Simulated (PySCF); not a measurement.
## C5H16GaNO: NMR shielding calculation

C5H16GaNO, computed with GIAO PBE0/6-31G* NMR shielding, non-relativistic, gas phase (PySCF 2.14.0).

The geometry comes from this level: GFN2-xTB. Figures and captions count atoms from 1; the log counts them from 0 in places.

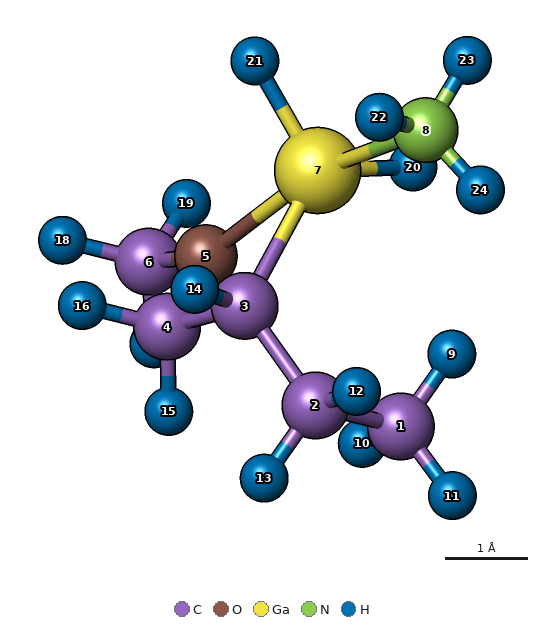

**Figure 1.** The input geometry (ball-and-stick view, seen at a tilt; atoms are numbered from 1 in the order of the input). Sticks mark near contacts.

### Summary

```tsv
quantity	value
outcome	converged
total energy	−2254.036891 hartree
HOMO	−6.23 eV
LUMO	0.90 eV
dipole moment	2.47 D
isotropic shielding, C	117.8 to 178.7 ppm
isotropic shielding, O	297.0 ppm
isotropic shielding, Ga	1723.1 ppm
isotropic shielding, N	244.8 ppm
isotropic shielding, H	27.5 to 31.5 ppm
hardware	1 CPU thread, shared host
wall time	57 s
peak memory	0.87 GiB
```

### Notes

Spin–orbit coupling is left out, which matters for the heavy atoms.

### The input
```
{"job": {"xc": "PBE0", "basis": "6-31G*", "kind": "nmr", "pop": true}, "charge": 0, "multiplicity": 1}
C     -1.205037     1.129298    -1.468948
C     -0.898562     1.684966    -0.085253
C      0.010782     0.753045     0.723751
C      1.441040     0.725402     0.182447
O      1.599216    -0.603534    -0.317742
C      2.847158    -0.882079    -0.905861
Ga    -0.292760    -1.279326     0.597909
N     -2.336203    -1.316388     1.493445
H     -1.663512     0.142486    -1.372206
H     -0.291015     1.018063    -2.048917
H     -1.882054     1.784714    -2.015386
H     -1.838614     1.817709     0.462109
H     -0.437900     2.676700    -0.180864
H      0.046565     1.150929     1.749207
H      1.612888     1.444802    -0.631455
H      2.190814     0.908076     0.964311
H      3.016748    -0.232041    -1.772743
H      3.660743    -0.739978    -0.185143
H      2.822224    -1.921680    -1.227521
H     -0.733961    -2.097661    -0.636930
H      0.300123    -2.151082     1.737230
H     -2.305470    -0.920895     2.430071
H     -2.657187    -2.278195     1.567090
H     -3.017761    -0.793568     0.948956
```

The first line tells a small driver script what to run in PySCF; the rest is the geometry in Å.

Run as:
```bash
OMP_NUM_THREADS=1 python <driver script> task.json out
```

### Log
```
coarse grid: 83168 points
cycle   1  E = -2253.9233158037  dE =  1.158e-01  |g| = 7.605e-01  |ddm| = 4.146e+00
cycle   2  E = -2253.8489703295  dE =  7.435e-02  |g| = 1.009e+00  |ddm| = 1.553e+00
cycle   3  E = -2254.0345311518  dE = -1.856e-01  |g| = 1.083e-01  |ddm| = 9.424e-01
cycle   4  E = -2254.0364814417  dE = -1.950e-03  |g| = 4.373e-02  |ddm| = 1.023e-01
cycle   5  E = -2254.0368152257  dE = -3.338e-04  |g| = 9.041e-03  |ddm| = 4.159e-02
cycle   6  E = -2254.0368321768  dE = -1.695e-05  |g| = 2.576e-03  |ddm| = 1.143e-02
cycle   7  E = -2254.0368337701  dE = -1.593e-06  |g| = 4.486e-04  |ddm| = 2.619e-03
final grid: 177488 points
cycle   8  E = -2254.0368909747  dE = -1.113e-07  |g| = 5.272e-04  |ddm| = 2.609e-03
cycle   9  E = -2254.0368909401  dE =  3.467e-08  |g| = 6.485e-04  |ddm| = 1.159e-03
cycle  10  E = -2254.0368910456  dE = -1.055e-07  |g| = 5.037e-05  |ddm| = 6.390e-04
cycle  11  E = -2254.0368910462  dE = -6.098e-10  |g| = 1.298e-05  |ddm| = 6.346e-05
```

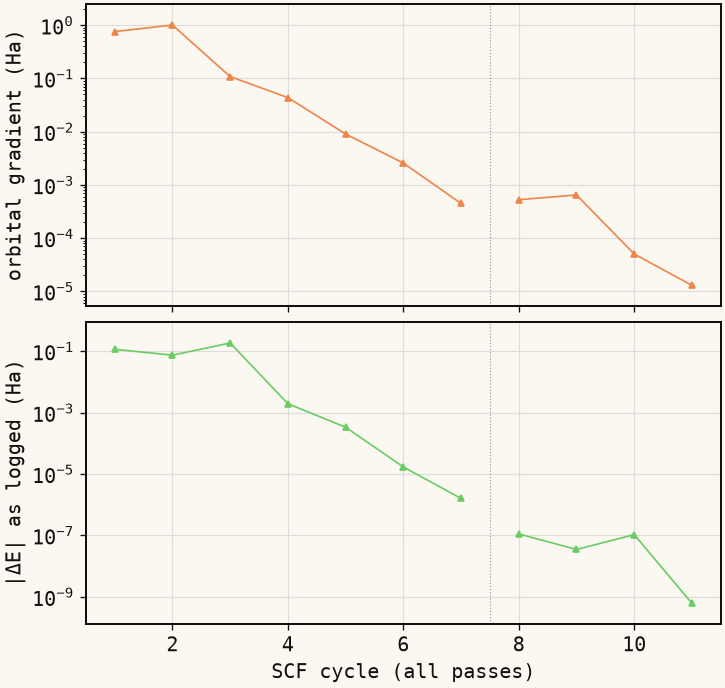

**Figure 2.** Convergence of the self-consistent field: orbital gradient and size of the energy change against the SCF cycle. The dotted line marks the change from a coarse to the final integration grid. The first 7 cycles use a coarse grid, the final grid takes over at cycle 8, and the field converges after 11 cycles in all.

```
converged SCF energy = -2254.0368910462

GIAO shielding tensors (ppm)
atom      isotropic    diamagn.    paramagn.     s11        s22        s33       span
  0 C      178.742     249.401     -70.659    164.187    181.983    190.057     25.870
  1 C      168.264     242.690     -74.426    156.976    169.158    178.657     21.681
  2 C      160.939     239.864     -78.926    143.255    165.566    173.995     30.741
  3 C      117.809     246.009    -128.200     77.528    111.952    163.947     86.420
  4 O      297.027     397.262    -100.235    224.252    323.837    342.992    118.740
  5 C      140.223     243.311    -103.088    112.575    114.512    193.582     81.007
  6 Ga    1723.143    2642.833    -919.690   1649.426   1744.053   1775.950    126.524
  7 N      244.781     320.680     -75.899    236.100    246.483    251.760     15.661
  8 H       30.706      31.760      -1.054     25.523     32.130     34.467      8.944
  9 H       31.114      31.861      -0.747     26.771     31.019     35.551      8.780
 10 H       31.357      30.547       0.810     26.824     28.352     38.894     12.069
 11 H       30.973      31.127      -0.154     26.913     29.333     36.673      9.759
 12 H       30.734      30.499       0.235     25.918     29.225     37.058     11.140
 13 H       30.558      31.068      -0.510     26.249     29.668     35.757      9.509
 14 H       29.040      32.038      -2.997     25.360     29.483     32.278      6.918
 15 H       28.430      31.255      -2.826     24.141     28.431     32.717      8.577
 16 H       29.214      28.976       0.238     24.910     26.945     35.787     10.878
 17 H       29.282      28.680       0.601     25.254     26.580     36.011     10.757
 18 H       28.899      29.204      -0.305     24.281     26.631     35.785     11.504
 19 H       27.503      31.891      -4.388     20.800     24.136     37.574     16.773
 20 H       27.730      31.415      -3.685     19.831     24.603     38.756     18.924
 21 H       31.475      29.625       1.851     25.132     28.585     40.710     15.579
 22 H       31.397      29.126       2.271     24.849     27.295     42.047     17.198
 23 H       31.389      29.941       1.448     24.429     29.857     39.882     15.452
```

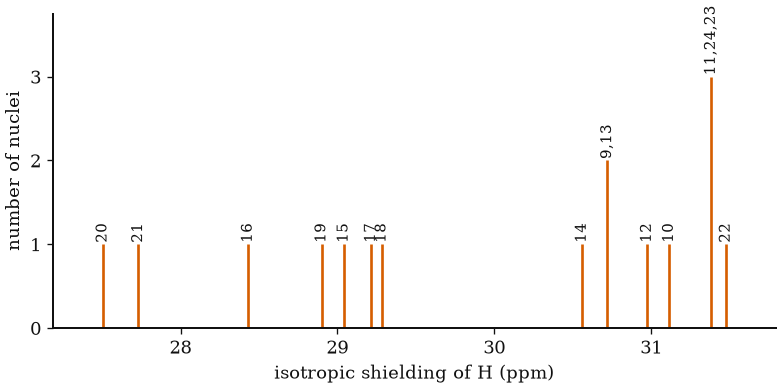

**Figure 3.** Isotropic shieldings of the hydrogen nuclei in this fixed geometry, labelled by atom number; shielding grows to the right, so chemical shift grows to the left. The least shielded is H20 (27.5 ppm), the most shielded H22 (31.5 ppm).

Hardware used: one thread of Arm Neoverse N1. The machine was shared with other jobs.
